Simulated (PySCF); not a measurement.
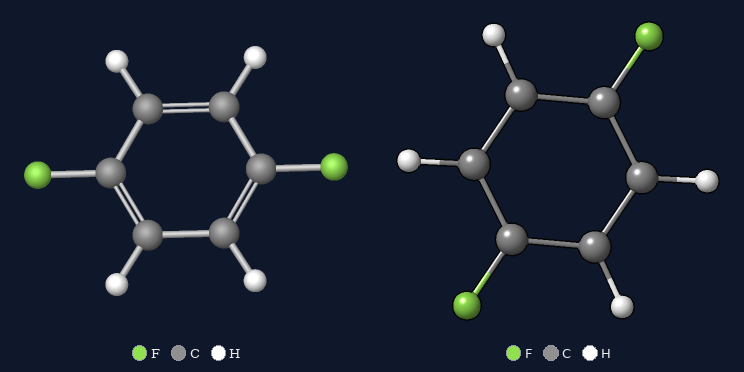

Two views of one molecule.

The computed structure is the end point of a PBE0-D3(BJ)/def2-SVP optimisation. No frequency run is at hand to confirm it as a minimum.

Identify the structure.

Formula C₆H₄F₂. Its SMILES string is `Fc1ccc(F)cc1`. Independent rings (smallest set): 1 of 6 members, 1 of them aromatic. Among its groups: C–F bond. This geometry has D2h symmetry. All atoms lie on one plane. Coordination: 6 C trigonal planar.

Run time: the PBE0-D3(BJ)/def2-SVP geometry optimisation behind this (12 atoms in its input) took 16 s on one thread (processor not recorded).
